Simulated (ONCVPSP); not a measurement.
# Pseudopotential generation for fluorine: ONCV, PBE

Task: generate the file, and judge it by its errors in other configurations, its logarithmic derivatives, its ghosts and its cutoff.

Method: ONCVPSP 4.0.1.1 (patched build), PBE, scalar-relativistic.

15 further runs of the same task are left out: 1 that didn't finish, 14 set aside as unsound or not needed.

**1. The design**

The settings as typed:

* element: fluorine (F, Z = 9)
* type: optimised norm-conserving Vanderbilt (ONCV)
* frozen core: [He]
* valence charge: 7
* reference configuration: 2s2 2p5
* partial waves: 2s: rc 0.75 bohr, ncon 4, nbas 8, qcut 10.6 1/bohr, local; 2p: rc 0.90 bohr, ncon 4, nbas 8, qcut 7.7 1/bohr, 2 projectors, debl 0.3 Ha; d scattering state at 0.06 Ha: rc 0.90 bohr, ncon 4, nbas 8, qcut 11.7 1/bohr, 1 projector
* local potential: the s channel
* core correction: not asked for

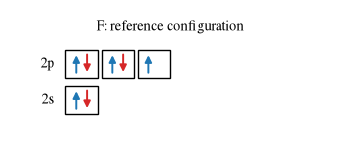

The outer shells as boxes. The arrows follow Hund's rule for the drawing; the calculation itself is spin-unpolarised.

**2. Generating the potential**

Contents of F.dat:

```
# ATOM AND REFERENCE CONFIGURATION
# atsym  z   nc   nv     iexc    psfile
  F 9.00    1    2        4      upf
#
#   n    l    f
    1    0    2.00
    2    0    2.00
    2    1    5.00
#
# PSEUDOPOTENTIAL AND OPTIMIZATION
# lmax
    2
#
#   l,   rc,      ep,       ncon, nbas, qcut
    0    0.75    0.00    4    8   10.60
    1    0.90    0.00    4    8    7.70
    2    0.90    0.06    4    8   11.70
#
# LOCAL POTENTIAL
# lloc, lpopt,  rc(5),   dvloc0
    0    5    0.75    0.00
#
# VANDERBILT-KLEINMAN-BYLANDER PROJECTORs
# l, nproj, debl
    0    0    1.70
    1    2    0.30
    2    1    1.50
#
# MODEL CORE CHARGE
# icmod, fcfact, rcfact
    0    0.00    0.00
#
# LOG DERIVATIVE ANALYSIS
# epsh1, epsh2, depsh
   -3.00    5.00    0.02
#
# OUTPUT GRID
# rlmax, drl
    6.00    0.01
#
# TEST CONFIGURATIONS
# ncnf
    4
# nvcnf
#   n    l    f
    2
    2    0    2.00
    2    1    4.00
#
    2
    2    0    2.00
    2    1    3.00
#
    2
    2    0    2.00
    2    1    2.00
#
    2
    2    0    2.00
    2    1    4.50
#
```

On the command line:

```
$ oncvpsp.x < F.dat > F.out
```

The output, F.out (without the consistency checks and plot data):

```text
ONCVPSP  (Optimized Norm-Conservinng Vanderbilt PSeudopotential)
scalar-relativistic version 4.0.1.1, modified

#   n    l    f        energy (Ha)
    1    0    2.00    -2.4378532E+01
    2    0    2.00    -1.0987895E+00
    2    1    5.00    -4.0834358E-01

Reference configufation results
  iterations    20
  all-electron total energy (Ha)   -9.97443626D+01

Begin loop to  construct optimized pseudo wave functions
and semi-local pseudopoentials for all angular momenta

Calculating optimized projector #   1

 for l=   0

    Fraction of norm inside rc  0.325067
    Optimizing pswf for qcut=  10.58 a_B^-1,  ecut=  55.93 Ha
    Residual kinetic energy error=  4.91D-04 Ha

    Energy error per electron        Cutoff
         Ha          eV             Ha
         0.01000     0.27211       36.63
         0.00100     0.02721       51.18
         0.00010     0.00272      158.12
         0.00001     0.00027      301.09

WARNING wellstate: negative energy specified for n= 3 l=  1
WARNING scattering state with energy  0.25000000
WARNING will be used for the first projector

   Wellstate for l =  1  n =  3
     eigenvalue =   0.2500
     asymptotic potential =   0.7500
     half-point radius =  6.5009

Calculating optimized projector #   1

 for l=   1

    Fraction of norm inside rc  0.454813
    Optimizing pswf for qcut=   7.72 a_B^-1,  ecut=  29.82 Ha
    Residual kinetic energy error=  4.18D-02 Ha

    Energy error per electron        Cutoff
         Ha          eV             Ha
         0.01000     0.27211       69.94
         0.00100     0.02721      233.00
         0.00010     0.00272      270.32
         0.00001     0.00027      377.41

Calculating optimized projector #   2

 for l=   1

    Fraction of norm inside rc  0.046297
    Optimizing pswf for qcut=   7.72 a_B^-1,  ecut=  29.82 Ha
    Residual kinetic energy error=  5.25D-03 Ha

    Energy error per electron        Cutoff
         Ha          eV             Ha
         0.01000     0.27211       25.96
         0.00100     0.02721       44.14
         0.00010     0.00272      295.03
         0.00001     0.00027      349.18

   Wellstate for l =  2  n =  3
     eigenvalue =   0.0600
     asymptotic potential =   0.5600
     half-point radius = 34.8141

Calculating optimized projector #   1

 for l=   2

    Fraction of norm inside rc  0.000002
    Optimizing pswf for qcut=  11.72 a_B^-1,  ecut=  68.71 Ha
    Residual kinetic energy error=  1.18D-10 Ha

    Energy error per electron        Cutoff
         Ha          eV             Ha
         0.01000     0.27211        0.02
         0.00100     0.02721        0.13
         0.00010     0.00272        0.47
         0.00001     0.00027        1.89

Construct Vanderbilt / Kleinmman-Bylander projectors

B matrix Hermiticity error, ll=   1
   1   2    2.4148E-05

  Orthonormal projector coefficients -1.5592E+02 -1.0161E+01

Pseudoatom total energy  -23.995807

Diagnostic tests using Vanderbilt-Kleinman-Bylander pseudopotentials
  1 or more projectors used as specified by nproj input data

   l    rcore       rmatch      e in        delta e   norm test  slope test

   0   0.7525286   0.7753770  -1.0987895  -0.0000328   0.9999979   1.0004360

   1   0.9004558   0.9277956  -0.4083436  -0.0000123   1.0000514   1.0000781
   1   0.9004558   0.9277956   0.2500000  -0.0000030   1.0001337   1.0001337

   2   0.9004558   0.9277956   0.0600000   0.0000595   1.0000021   1.0000021

 Testing for bound ghosts
   n   l    E NL Schr. Eq   E Basis Diag.   E Cutoff

   2   1       -0.408356       -0.359285    371.77

 Testing for highly-localized positive-energy ghosts
       l    <radius>/rc     E Basis Diag.   E Cutoff

       1        0.859017      104.788941    371.77  WARNING - GHOST(+)

       1        0.654709      170.980801    371.77  WARNING - GHOST(+)

Test configuration 0

   n   l     f        eae           eps        diff
   1   0  2.0000  -24.37853201
   2   0  2.0000   -1.09878951   -1.09882233   -3.28D-05
   2   1  5.0000   -0.40834358   -0.40835586   -1.23D-05

    Total energies and differences
      AE_ref= -9.97443626D+01  AE_tst= -9.97443626D+01  dif=  0.00D+00
      PS_ref= -2.39958075D+01  PS_tst= -2.39958075D+01  dif=  8.17D-14
      PSP excitation error= -8.17D-14

Test configuration 1

   n   l     f        eae           eps        diff
   1   0  2.0000  -25.14104769
   2   0  2.0000   -1.74146106   -1.74184820   -3.87D-04
   2   1  4.0000   -1.04032161   -1.03931042    1.01D-03

    Total energies and differences
      AE_ref= -9.97443626D+01  AE_tst= -9.90317940D+01  dif=  7.13D-01
      PS_ref= -2.39958075D+01  PS_tst= -2.32835349D+01  dif=  7.12D-01
      PSP excitation error=  2.96D-04

Test configuration 2

   n   l     f        eae           eps        diff
   1   0  2.0000  -26.10145694
   2   0  2.0000   -2.49865894   -2.49835079    3.08D-04
   2   1  3.0000   -1.80083139   -1.79560976    5.22D-03

    Total energies and differences
      AE_ref= -9.97443626D+01  AE_tst= -9.76211871D+01  dif=  2.12D+00
      PS_ref= -2.39958075D+01  PS_tst= -2.18755895D+01  dif=  2.12D+00
      PSP excitation error=  2.96D-03

Test configuration 3

   n   l     f        eae           eps        diff
   1   0  2.0000  -27.24451375
   2   0  2.0000   -3.35182559   -3.34786658    3.96D-03
   2   1  2.0000   -2.67390524   -2.65776545    1.61D-02

    Total energies and differences
      AE_ref= -9.97443626D+01  AE_tst= -9.53928083D+01  dif=  4.35D+00
      PS_ref= -2.39958075D+01  PS_tst= -1.96570548D+01  dif=  4.34D+00
      PSP excitation error=  1.28D-02

Test configuration 4

   n   l     f        eae           eps        diff
   1   0  2.0000  -24.73357002
   2   0  2.0000   -1.40406893   -1.40432420   -2.55D-04
   2   1  4.5000   -0.70677430   -0.70651071    2.64D-04

    Total energies and differences
      AE_ref= -9.97443626D+01  AE_tst= -9.94671589D+01  dif=  2.77D-01
      PS_ref= -2.39958075D+01  PS_tst= -2.37186321D+01  dif=  2.77D-01
      PSP excitation error=  2.83D-05
```

It took 3.8 s on 1 thread of Neoverse-N1, shared host.

The projector energies used in the p channel were -0.408, 0.250 Ha; the program set a typed value aside.

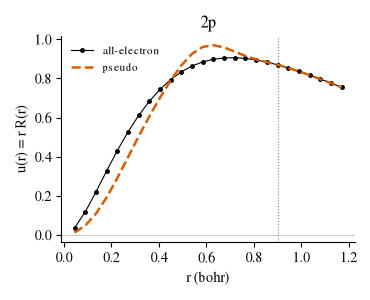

Bound waves of the atom and their pseudo partners (2p), with the matching radii dotted. The curves join 26 sampled radii.

**3. Transferability, from the output's test configurations**

Excitation and ionisation energies from 2s2 2p5, with the error of the potential.

| valence configuration | charge | ΔE all-electron (eV) | error AE − PS (meV) |
| --- | --- | --- | --- |
| 2s2 2p4 | +1 | 19.390 | +8.1 |
| 2s2 2p3 | +2 | 57.775 | +81 |
| 2s2 2p2 | +3 | 118.412 | +348 |
| 2s2 2p4.5 | +0.5 | 7.543 | +0.8 |

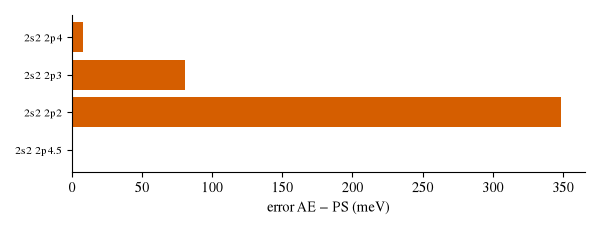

Error of the potential in each test configuration.

**4. Does it scatter like the atom?**

Taken from the files of the generation run. The phase is arctan(r·R′/R) of the radial function R, unwrapped, with energies in Ha. A pole is an energy at which the radial function vanishes at the test radius. The pseudo phase is shifted by a multiple of π to meet the all-electron one at the reference energy. Levels narrower than the energy grid can be missing from the poles. The last column is the largest difference on the grid between −0.5 and +0.5 Ha.

```tsv
channel	radius (bohr)	reference (Ha)	poles AE	poles PS	window around the reference with phases within 0.05 rad (Ha)	largest difference near zero (rad)
s	0.76	-1.10	none	none	the whole range	0.001
p	0.91	-0.41	3.08	3.08	the whole range	0.000
d	0.91	0.06	none	none	the whole range	0.000
```

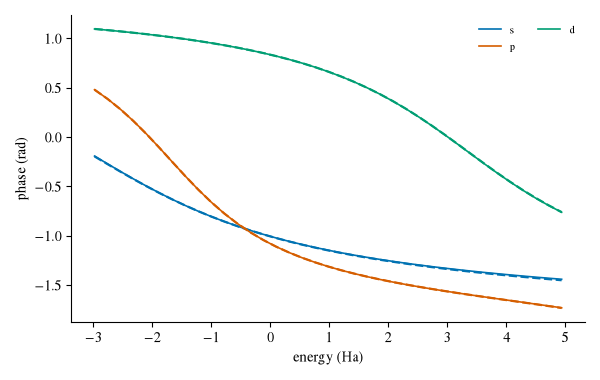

All-electron (solid) and pseudo (dashed) phases against energy.

**5. Convergence and ghost test**

Read off the output, the cutoffs (Ha) at which the residual kinetic energy of the hardest occupied pseudo-wave falls to 1 and 0.1 mHa per electron: 233 Ha and 270 Ha.

The program's own ghost test: no bound ghost flagged; GHOST(+) flagged for p at 2851.5 eV, p at 4652.6 eV.

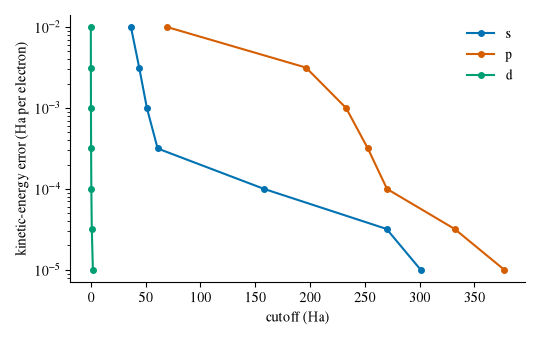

Convergence profile of the first projector's wave in each channel.

**6. Summary of results**

```
                                                quantity                       value
  cutoffs for 1 and 0.1 mHa per electron, occupied waves           233 Ha and 270 Ha
                                            bound ghosts                  none found
                                          GHOST(+) flags  p at 2851 eV, p at 4653 eV
                            largest test error (AE − PS)       +348 meV, for 2s2 2p2
largest phase difference near zero energy, channels read                   0.001 rad
                 projector energies reset by the program         p: -0.408, 0.250 Ha
```

What this shows: By total energies transferability is fair for so large an energy: the largest error is 348 meV on 118.4 eV, for 2s2 2p2. That test lies far up in energy; among those under 40 eV, nearer to bonding, the largest error is 8.1 meV. It counts as very hard, with 233 Ha needed at the looser tolerance. At the looser tolerance the 2p wave is the slowest; 2s needs 51 Ha. The program's ghost test flags no bound state. Near zero energy the phases of the channels with partial waves agree within 0.001 rad. The program also flags highly localised states, GHOST(+) (p).
